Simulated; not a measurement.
# What WC (Fm-3m) distorts into, part 2 of 3

Which phase does WC (Fm-3m) fall into along its unstable mode, and how much energy does it gain?

DFT PBEsol, scalar-relativistic, plane waves, PAW.

So far, highest frequency on the path or at a solved wavevector (cm⁻¹): step 2 (the dispersion) 690. Also lowest frequency on the path (cm⁻¹): step 2 -154.

**5. Energy along the mode, all amplitudes (two of the runs are shown above)**

An imaginary frequency means negative curvature, so the energy should fall and then rise again as anharmonic terms take over.

Numbers from this step:

- depth at the lowest point sampled: 5.503 meV/atom
- largest atomic shift at that point: 0.08 Å

Table of energy from the parent by largest atomic shift:

```csv
largest atomic shift (Å),energy from the parent (meV/atom)
0.0000,0
0.0400,-1.81
0.0800,-5.50
0.1400,-4.62
0.2200,37.2
```

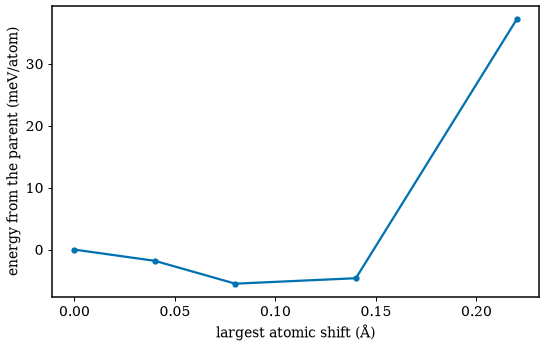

Energy from the parent against largest atomic shift.

Displacement at unit largest shift by atom:

```csv
atom,x (Å),y (Å),z (Å),size
W1,-0.707,0.000,-0.707,1.000
W2,0.707,0.000,0.707,1.000
W3,0.707,0.000,-0.707,1.000
W4,-0.707,0.000,0.707,1.000
C5,-0.638,0.000,0.638,0.902
C6,0.638,0.000,-0.638,0.902
C7,0.638,0.000,0.638,0.902
C8,-0.638,0.000,-0.638,0.902
```

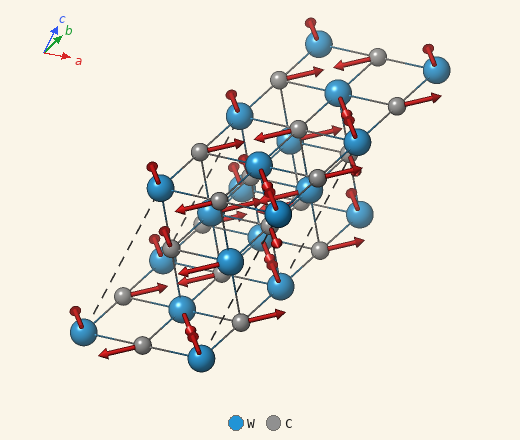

Displacement at unit largest shift as arrows, the longest 1.000 Å. 1×2×1 cells are drawn. Some periodic images of atoms are drawn too.

The lowest of the steps tried is at 0.08 Å, 5.50 meV/atom below the parent; the bottom of the well need not coincide with a step.

**6. Relaxing from the distorted cell**

Starting from the lowest point found, all atoms and the cell are let go, so that strain and other modes of the same symmetry can join in.

File input.yaml:

```yaml
crystal:
  lattice:
    - [0.0, 0.0, -4.3452637359]
    - [4.3452637359, 0.0, 0.0]
    - [2.1726318679, -4.3452637359, -2.1726318679]
  atoms:
    - { symbol: W, position: [0.5130184371, 0.4869815629, 0.0] }
    - { symbol: W, position: [-0.0130184371, 0.0130184371, 0.0] }
    - { symbol: W, position: [0.2630184371, 0.7630184371, 0.5] }
    - { symbol: W, position: [0.7369815629, 0.2369815629, 0.5] }
    - { symbol: C, position: [0.4882553279, -0.0117446721, 0.0] }
    - { symbol: C, position: [0.0117446721, 0.5117446721, 0.0] }
    - { symbol: C, position: [0.2382553279, 0.2617446721, 0.5] }
    - { symbol: C, position: [0.7617446721, 0.7382553279, 0.5] }
kpoints:
  mp_grid: { grid: [8, 8, 8] }
hamiltonian:
  xc: pbesol
scf:
  occupations: { method: methfessel_paxton, width: 0.15 }
output:
  forces: true
  stress: true
  eigenvalues: true
relax:
  adjacent_minimum: "off"
  f_tol: 0.002
  max_steps: 120
  cell: { stress_tol: 0.03 }
```

Command:

```sh
dft run input.yaml --threads 4 --pin off --max-ram 7168MiB --backend cpu --events-out ev --progress --plain --runs-dir out
```

Numbers of over 12 decimals in the logs are rounded to 6 here.

The program printed:

```text
[...]
Crystal: 8 atoms, lattice volume = 82.044 Å³
Basis set: ecut = 420 eV, 1591 PW (Γ), exchange–correlation on 60×60×72 points (8 copies of the dense FFT grid, shifted against one another)
Bands: 44, of which v1, the nominal top of the filled ones, is band 36 counted from 1 (35 counted from 0)
Symmetry: 8 space group operations
[...]
k-points: 59 of 512 (time reversal used)
[...]
SCF iter   1: F=—  HF=-42011.353630 eV  |F-HF|=—  |Δ(HF+E_count)|=         —  Δρ=7.63e-3  dr2=3.94e-2  ethr=1.77e-3  ⟨swp⟩=5.3  Hψ=9958  notcnv=0
[...]
SCF iter   6: F=-42011.345494 eV  HF=-42011.345494 eV  |F-HF|=2.23e-9  |Δ(HF+E_count)|=   1.09e-8  S|Δr|=    0.00e0  Δρ=2.23e-6  dr2=4.87e-9  ethr=1.39e-10  ⟨swp⟩=8.0  Hψ=9897  notcnv=0
SCF 1 converged in 6 iterations: F = -42011.345494 eV  dr2 = 4.87e-9
[...]
relax step   1: F+E_penalty+E_count = -42011.34549444 eV  Δ(F+E_penalty+E_count) = +0.000e0 eV  max|allowed force component| = 1.618e-1 eV/Å  Δτ_max = 0.0000 Å  P = +0.073 GPa  Ω = 82.044 Å³  (6 SCF iters, dr2 threshold 1.00e-7 eV, accepted)
Crystal: 8 atoms, lattice volume = 82.024 Å³
[...]
SCF iter   4: F=-42011.362126 eV  HF=-42011.362126 eV  |F-HF|=3.06e-7  |Δ(HF+E_count)|=   4.43e-6  S|Δr|=    0.00e0  Δρ=3.17e-5  dr2=5.96e-7  ethr=1.11e-9  ⟨swp⟩=5.2  Hψ=12389  notcnv=0
SCF 2 converged in 4 iterations: F = -42011.362126 eV  dr2 = 5.96e-7
[...]
relax step   2: F+E_penalty+E_count = -42011.36212553 eV  Δ(F+E_penalty+E_count) = -1.663e-2 eV  max|allowed force component| = 1.330e-1 eV/Å  Δτ_max = 0.0135 Å  P = +0.265 GPa  Ω = 82.024 Å³  energy of the carried Pulay correction = +4.175e-5 eV  (4 SCF iters, dr2 threshold 8.00e-7 eV, accepted)
Crystal: 8 atoms, lattice volume = 82.258 Å³
Basis set: ecut = 420 eV, 1615 PW (Γ), exchange–correlation on 60×60×72 points (8 copies of the dense FFT grid, shifted against one another)
[...]
SCF iter   5: F=-42011.302885 eV  HF=-42011.302885 eV  |F-HF|=1.72e-7  |Δ(HF+E_count)|=   6.70e-6  S|Δr|=    0.00e0  Δρ=3.17e-5  dr2=6.09e-7  ethr=1.11e-9  ⟨swp⟩=6.5  Hψ=13533  notcnv=0
SCF 3 converged in 5 iterations: F = -42011.302885 eV  dr2 = 6.09e-7
relax step   3: F+E_penalty+E_count = -42011.30288468 eV  Δ(F+E_penalty+E_count) = +5.924e-2 eV  max|allowed force component| = 4.721e-1 eV/Å  Δτ_max = 0.0941 Å  P = +0.618 GPa  Ω = 82.258 Å³  energy of the carried Pulay correction = -4.365e-4 eV  (5 SCF iters, dr2 threshold 8.00e-7 eV, rejected (line search))
[... from here on, the SCF cycles and remarks between the steps are left out ...]
relax step   4: F+E_penalty+E_count = -42011.37631693 eV  Δ(F+E_penalty+E_count) = -1.419e-2 eV  max|allowed force component| = 7.938e-2 eV/Å  Δτ_max = 0.0201 Å  P = -0.935 GPa  Ω = 82.328 Å³  energy of the carried Pulay correction = -5.800e-4 eV  (8 SCF iters, accepted)
relax step   5: F+E_penalty+E_count = -42011.38244866 eV  Δ(F+E_penalty+E_count) = -6.132e-3 eV  max|allowed force component| = 2.271e-2 eV/Å  Δτ_max = 0.0197 Å  P = +0.067 GPa  Ω = 82.168 Å³  energy of the carried Pulay correction = -2.530e-4 eV  (5 SCF iters, dr2 threshold 8.00e-7 eV, accepted)
relax step   6: F+E_penalty+E_count = -42011.38262119 eV  Δ(F+E_penalty+E_count) = -1.725e-4 eV  max|allowed force component| = 1.278e-2 eV/Å  Δτ_max = 0.0028 Å  P = +0.007 GPa  Ω = 82.184 Å³  energy of the carried Pulay correction = -2.846e-4 eV  (4 SCF iters, dr2 threshold 9.49e-8 eV, accepted)
relax step   7: F+E_penalty+E_count = -42011.38282562 eV  Δ(F+E_penalty+E_count) = -2.044e-4 eV  max|allowed force component| = 6.289e-3 eV/Å  Δτ_max = 0.0043 Å  P = -0.014 GPa  Ω = 82.191 Å³  energy of the carried Pulay correction = -2.998e-4 eV  (5 SCF iters, dr2 threshold 5.31e-8 eV, accepted)
relax step   8: F+E_penalty+E_count = -42011.38472810 eV  Δ(F+E_penalty+E_count) = -1.902e-3 eV  max|allowed force component| = 2.741e-2 eV/Å  Δτ_max = 0.0183 Å  P = -0.084 GPa  Ω = 82.224 Å³  energy of the carried Pulay correction = -3.671e-4 eV  (5 SCF iters, dr2 threshold 1.59e-7 eV, accepted)
relax step   9: F+E_penalty+E_count = -42011.37888162 eV  Δ(F+E_penalty+E_count) = +5.846e-3 eV  max|allowed force component| = 3.709e-1 eV/Å  Δτ_max = 0.0738 Å  P = +0.155 GPa  Ω = 82.338 Å³  energy of the carried Pulay correction = -6.003e-4 eV  (5 SCF iters, dr2 threshold 8.00e-7 eV, rejected (line search))
relax step  10: F+E_penalty+E_count = -42011.41306961 eV  Δ(F+E_penalty+E_count) = -2.834e-2 eV  max|allowed force component| = 1.317e-1 eV/Å  Δτ_max = 0.0369 Å  P = -0.055 GPa  Ω = 82.218 Å³  energy of the carried Pulay correction = -3.551e-4 eV  (8 SCF iters, accepted)
relax step  11: F+E_penalty+E_count = -42011.39357348 eV  Δ(F+E_penalty+E_count) = +1.950e-2 eV  max|allowed force component| = 8.211e-1 eV/Å  Δτ_max = 0.0915 Å  P = +0.625 GPa  Ω = 82.220 Å³  energy of the carried Pulay correction = -3.601e-4 eV  (6 SCF iters, dr2 threshold 8.00e-7 eV, rejected (line search))
relax step  12: F+E_penalty+E_count = -42011.44818816 eV  Δ(F+E_penalty+E_count) = -3.512e-2 eV  max|allowed force component| = 4.589e-2 eV/Å  Δτ_max = 0.0457 Å  P = +0.133 GPa  Ω = 82.168 Å³  energy of the carried Pulay correction = -2.530e-4 eV  (8 SCF iters, accepted)
relax step  13: F+E_penalty+E_count = -42011.48749605 eV  Δ(F+E_penalty+E_count) = -3.931e-2 eV  max|allowed force component| = 2.361e-1 eV/Å  Δτ_max = 0.0485 Å  P = -0.057 GPa  Ω = 82.217 Å³  energy of the carried Pulay correction = -3.535e-4 eV  (5 SCF iters, dr2 threshold 8.00e-7 eV, accepted)
relax step  14: F+E_penalty+E_count = -42011.45605671 eV  Δ(F+E_penalty+E_count) = +3.144e-2 eV  max|allowed force component| = 7.464e-1 eV/Å  Δτ_max = 0.0730 Å  P = +1.173 GPa  Ω = 82.051 Å³  energy of the carried Pulay correction = -1.347e-5 eV  (5 SCF iters, dr2 threshold 8.00e-7 eV, rejected (line search))
relax step  15: F+E_penalty+E_count = -42011.51774178 eV  Δ(F+E_penalty+E_count) = -3.025e-2 eV  max|allowed force component| = 1.079e-1 eV/Å  Δτ_max = 0.0365 Å  P = +0.631 GPa  Ω = 82.039 Å³  energy of the carried Pulay correction = +1.070e-5 eV  (8 SCF iters, accepted)
relax step  16: F+E_penalty+E_count = -42011.52118923 eV  Δ(F+E_penalty+E_count) = -3.447e-3 eV  max|allowed force component| = 8.929e-3 eV/Å  Δτ_max = 0.0164 Å  P = +0.071 GPa  Ω = 82.133 Å³  energy of the carried Pulay correction = -1.824e-4 eV  (5 SCF iters, dr2 threshold 8.00e-7 eV, accepted)
relax step  17: F+E_penalty+E_count = -42011.52125982 eV  Δ(F+E_penalty+E_count) = -7.059e-5 eV  max|allowed force component| = 2.717e-3 eV/Å  Δτ_max = 0.0021 Å  P = +0.018 GPa  Ω = 82.148 Å³  energy of the carried Pulay correction = -2.126e-4 eV  (4 SCF iters, dr2 threshold 5.95e-8 eV, accepted)
relax step  18: F+E_penalty+E_count = -42011.52125353 eV  Δ(F+E_penalty+E_count) = +6.288e-6 eV  max|allowed force component| = 4.132e-4 eV/Å  Δτ_max = 0.0003 Å  P = -0.002 GPa  Ω = 82.153 Å³  energy of the carried Pulay correction = -2.222e-4 eV  (4 SCF iters, dr2 threshold 1.08e-8 eV, accepted)
relax step  19: F+E_penalty+E_count = -42011.52183301 eV  Δ(F+E_penalty+E_count) = -5.795e-4 eV  max|allowed force component| = 4.021e-4 eV/Å  Δτ_max = 0.0000 Å  P = -0.001 GPa  Ω = 82.153 Å³  stress off target by 5.10e-2 GPa  SCF on the basis re-selected at this cell (its energy is not comparable with the rows above)  (5 SCF iters)
relax step  20: F+E_penalty+E_count = -42011.52183692 eV  Δ(F+E_penalty+E_count) = -3.914e-6 eV  max|allowed force component| = 3.652e-4 eV/Å  Δτ_max = 0.0002 Å  P = +0.003 GPa  Ω = 82.153 Å³  energy of the carried Pulay correction = +7.952e-7 eV  (3 SCF iters, dr2 threshold 6.51e-9 eV, accepted)
[...]
SCF iter   5: F=-42011.521847 eV  HF=-42011.521847 eV  |F-HF|=0.00e0  |Δ(HF+E_count)|=  7.28e-12  S|Δr|=    0.00e0  Δρ=3.57e-8  dr2=1.39e-12  ethr=1.00e-12  ⟨swp⟩=6.4  Hψ=11448  notcnv=0
SCF 21 converged in 5 iterations: F = -42011.521847 eV  dr2 = 1.39e-12
relax step  21: F+E_penalty+E_count = -42011.52184723 eV  Δ(F+E_penalty+E_count) = -1.030e-5 eV  max|allowed force component| = 3.498e-4 eV/Å  Δτ_max = 0.0000 Å  P = +0.002 GPa  Ω = 82.153 Å³  stress off target by 2.69e-3 GPa  SCF on the basis re-selected at this cell (its energy is not comparable with the rows above)  (5 SCF iters)
[...]
SCF converged after 5 iterations
[...]
Free energy (F): -42011.521847 eV
[...]
Internal energy: -42011.520309 eV  (E = F + TS)
E sigma→0 (E₀):  -42011.521463 eV
Entropy (-TS):   -0.001538 eV (-0.192 meV/atom)
Fermi energy:    22.017897 eV
[...]
--- Forces (eV/Å), atoms counted from 1 ---
  atom   1  W     -0.00000018    -0.00034979    -0.00000018
  atom   2  W      0.00000018    -0.00034979     0.00000018
  atom   3  W      0.00000018     0.00034979    -0.00000018
  atom   4  W     -0.00000018     0.00034979     0.00000018
  atom   5  C      0.00001232    -0.00022825    -0.00001232
  atom   6  C     -0.00001232    -0.00022825     0.00001232
  atom   7  C     -0.00001232     0.00022825    -0.00001232
  atom   8  C      0.00001232     0.00022825     0.00001232
  max |Σ_I F_I| component: 6.94e-18 eV/Å
--- Stress (GPa, compression-positive) ---
        0.002387       0.000000       0.000000
        0.000000       0.002691      -0.000000
       -0.000000      -0.000000       0.002387
  P = ⅓ Tr σ = 0.0025 GPa (0.025 kbar)
--- Band table (eV; the first three rows and the last of 59) ---
  k-point 0: bands = [... 32 lower, 20.3221, 20.7054, 20.7054, 20.9959, 20.9959, 21.1522, 21.3291, 21.6064, ... 4 higher]
  k-point 1: bands = [... 32 lower, 20.2112, 20.2112, 20.4765, 20.4765, 21.2741, 21.2741, 21.3748, 23.1826, ... 4 higher]
  k-point 2: bands = [... 32 lower, 19.9678, 19.9678, 19.9785, 19.9785, 21.5005, 21.8701, 21.8701, 23.0097, ... 4 higher]
  k-point 58: bands = [... 32 lower, 22.5533, 22.5533, 22.5533, 22.5533, 22.8671, 22.8671, 22.8671, 22.8671, ... 4 higher]
--- Relaxed structure (19 steps of the walk, 15 accepted, 2 SCFs on fresh bases) ---
  F+E_penalty+E_count = -42011.52184723 eV   max|allowed force component| = 3.498e-4 eV/Å   (the final SCF, on the basis selected at the relaxed cell)
  cell:  # Å, volume = 82.1534 Å³
    - [3.834151638359014e-18, -2.473501600424691e-11, -4.299216]
    - [4.299216, -2.4735016046674605e-11, -3.8341516383587685e-18]
    - [2.149608, -4.444744, -2.149608]
  atoms:
    - { symbol: W, position: [0.485497, 0.485496, 0.029008] }
    - { symbol: W, position: [-0.014504, -0.014503, 0.029008] }
    - { symbol: W, position: [0.264504, 0.764504, 0.470992] }
    - { symbol: W, position: [0.764503, 0.264503, 0.470992] }
    - { symbol: C, position: [0.512685, 0.012685, -0.025371] }
    - { symbol: C, position: [0.012686, 0.512686, -0.025371] }
    - { symbol: C, position: [0.237314, 0.237315, 0.525371] }
    - { symbol: C, position: [0.737315, 0.737314, 0.525371] }
```

Elapsed: 1.9 min, on 4 threads of Arm Neoverse V2, shared host; peak memory 0.48 GiB.

Step by step:

```csv
step,energy less that of the first step (eV),largest force component (eV/Å),pressure (GPa),volume (Å³)
1,0.0000,0.1618,0.07,82.04
2,-0.0166,0.1330,0.27,82.02
3,0.0426,0.4721,0.62,82.26
4,-0.0308,0.0794,-0.93,82.33
5,-0.0370,0.0227,0.07,82.17
6,-0.0371,0.0128,0.01,82.18
7,-0.0373,0.0063,-0.01,82.19
8,-0.0392,0.0274,-0.08,82.22
9,-0.0334,0.3709,0.16,82.34
10,-0.0676,0.1317,-0.05,82.22
11,-0.0481,0.8211,0.62,82.22
12,-0.1027,0.0459,0.13,82.17
13,-0.1420,0.2361,-0.06,82.22
14,-0.1106,0.7464,1.17,82.05
15,-0.1722,0.1079,0.63,82.04
16,-0.1757,0.0089,0.07,82.13
17,-0.1758,0.0027,0.02,82.15
18,-0.1758,0.0004,0.00,82.15
19*,-0.1763,0.0004,0.00,82.15
20,-0.1763,0.0004,0.00,82.15
21*,-0.1764,0.0003,0.00,82.15
```

Relaxation steps marked * repeat the geometry before them on a plane-wave basis chosen anew for their cell, so energy and pressure can jump there. Relaxation steps 3, 9, 11, 14 were tried and not accepted.

Forces are held to the 8 operations that the run works with; a distortion that breaks them can't arise in this run.

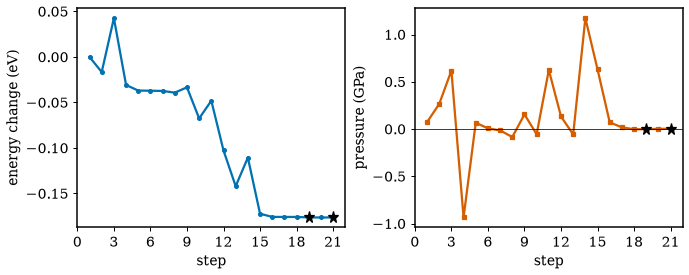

Energy and pressure along the relaxation. Stars mark steps on a basis chosen anew.

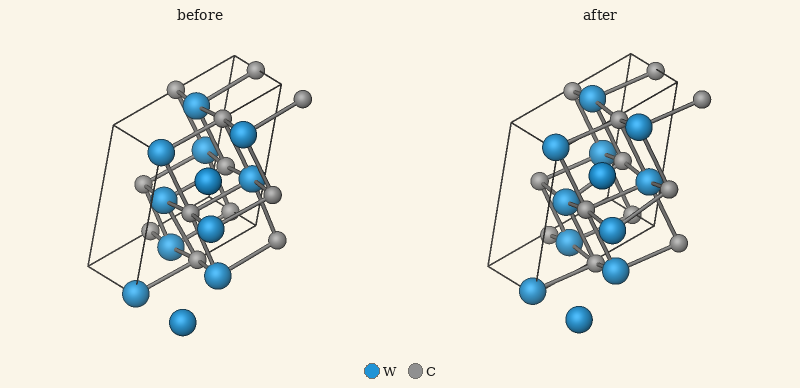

The structure before and after the relaxation, drawn at the same scale. Bonds to atoms that aren't drawn are left out.

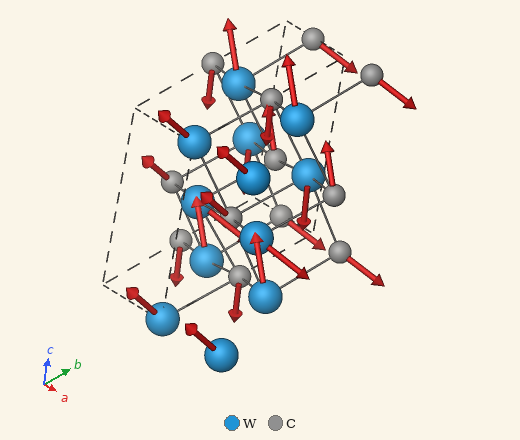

Displacements in the relaxation, exaggerated, measured against the changing cell; the longest in the cell stands for 0.15 Å. Bonds to atoms that aren't drawn are left out. 2×1×1 cells are drawn. Some periodic images of atoms are drawn too.

```csv
cell as run,before,after,change
a (Å),4.345,4.299,-1.1 %
b (Å),4.345,4.299,-1.1 %
c (Å),5.322,5.385,+1.2 %
α (°),65.91,66.47,+0.9 %
β (°),65.91,66.47,+0.9 %
volume (Å³/atom),10.26,10.27,+0.1 %
```

The atoms that moved most (Å, as changes of fractional coordinates times the final cell):

```csv
atom,dx,dy,dz,length
W1,0.056,-0.129,0.056,0.151
W4,0.056,0.129,-0.056,0.151
W2,-0.056,-0.129,-0.056,0.151
W3,-0.056,0.129,0.056,0.151
C8,0.050,-0.113,0.050,0.133
C5,0.050,0.113,-0.050,0.133
C6,-0.050,0.113,0.050,0.133
C7,-0.050,-0.113,-0.050,0.133
```

The relaxed structure:

```cif
data_structure
_symmetry_space_group_name_H-M 'P 1'
_symmetry_Int_Tables_number 1
_cell_length_a 4.2992
_cell_length_b 4.2992
_cell_length_c 5.3849
_cell_angle_alpha 66.472
_cell_angle_beta 66.472
_cell_angle_gamma 90.000
_cell_volume 82.15
loop_
_atom_site_label
_atom_site_type_symbol
_atom_site_fract_x
_atom_site_fract_y
_atom_site_fract_z
_atom_site_occupancy
W1 W 0.48550 0.48550 0.02901 1
W2 W 0.98550 0.98550 0.02901 1
W3 W 0.26450 0.76450 0.47099 1
W4 W 0.76450 0.26450 0.47099 1
C5 C 0.51269 0.01269 0.97463 1
C6 C 0.01269 0.51269 0.97463 1
C7 C 0.23731 0.23731 0.52537 1
C8 C 0.73731 0.73731 0.52537 1
```

Numbers from this step:

| Quantity | Value |
| --- | --- |
| pressure | 0.002489 GPa |
| volume per atom | 10.27 Å³ |

The distorted start has space group I-42m; the relaxation ends in P4/nmm.

**7. The new phase in its own primitive cell**

The relaxed structure is symmetrised, reduced to its primitive cell and relaxed tightly, as its phonons need.

System of this step: WC (P4/nmm). The structure is tetragonal, space group P4/nmm (No. 129). Conventional cell: a = 3.040 Å, b = 3.040 Å, c = 4.445 Å, α = 90.00°, β = 90.00°, γ = 90.00°. Nearest to W lie 6 C at 2.16 to 2.24 Å. Nearest to C lie 6 W at 2.16 to 2.24 Å. Farther neighbours are not listed.

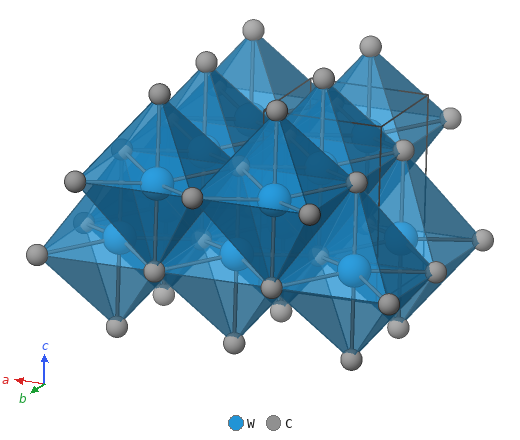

The cell of this step (tungsten blue, carbon grey). 2×2×1 cells are drawn. Some periodic images of atoms are drawn too.

input.yaml, the sections that differ from step 6:

```yaml
crystal:
  lattice:
    - [3.0400050176, 0.0, 0.0]
    - [0.0, 3.0400050176, 0.0]
    - [0.0, 0.0, 4.4447436973]
  atoms:
    - { symbol: W, position: [0.5, 0.0, 0.720992143] }
    - { symbol: W, position: [0.0, 0.5, 0.279007857] }
    - { symbol: C, position: [0.0, 0.5, 0.7753709374] }
    - { symbol: C, position: [0.5, 0.0, 0.2246290626] }
kpoints:
  mp_grid: { grid: [12, 12, 10] }
relax:
  adjacent_minimum: "off"
  f_tol: 0.001
  max_steps: 60
  cell: { stress_tol: 0.01 }
# hamiltonian, scf, output: as in step 6
```

The program printed:

```text
[...]
Crystal: 4 atoms, lattice volume = 41.077 Å³
Basis set: ecut = 420 eV, 799 PW (Γ), exchange–correlation on 48×48×60 points (8 copies of the dense FFT grid, shifted against one another)
Bands: 22, of which v1, the nominal top of the filled ones, is band 18 counted from 1 (17 counted from 0)
Symmetry: 16 space group operations
[...]
k-points: 168 of 1440
[...]
--- Relaxed structure (7 steps of the walk, 7 accepted, 2 SCFs on fresh bases) ---
[...]
cell:  # Å, volume = 41.0675 Å³
    - [3.041010, 0, 0.0]
    - [0, 3.041010, 0]
    - [0.0, 0, 4.440817]
  atoms:
    - { symbol: W, position: [0.500000, 0, 0.721579] }
    - { symbol: W, position: [0, 0.500000, 0.278421] }
    - { symbol: C, position: [0, 0.500000, 0.774990] }
    - { symbol: C, position: [0.500000, 0, 0.225010] }
[key lines of the parts left out:]
SCF converged after 4 iterations
Free energy (F): -21005.754082 eV
Fermi energy:    22.023233 eV
P = ⅓ Tr σ = -0.0000 GPa (-0.000 kbar)
```

Run time: 18 s. Hardware: 4 threads; peak memory 0.44 GiB.

Little changed from the start: no atom moved by 0.005 Å and no cell edge by 0.1 %.

This step gave:

| Quantity | Value |
| --- | --- |
| pressure | -3.50e-5 GPa |

The largest force component left is 0.0079 meV/Å and the pressure is 0.000 GPa, within the tolerances set. The cell now holds 10.27 Å³/atom.

[end of part 2 of 3]

[Logs are printed without paths, hosts, clocks, repeated set-up lines and the standing remarks that a program may print on its own settings, such as how far it seeks lower states.]

[Hosts, paths, dates, database ids (printed as entryN), source tags and the programs' standing remarks are cut or masked in the printed files.]
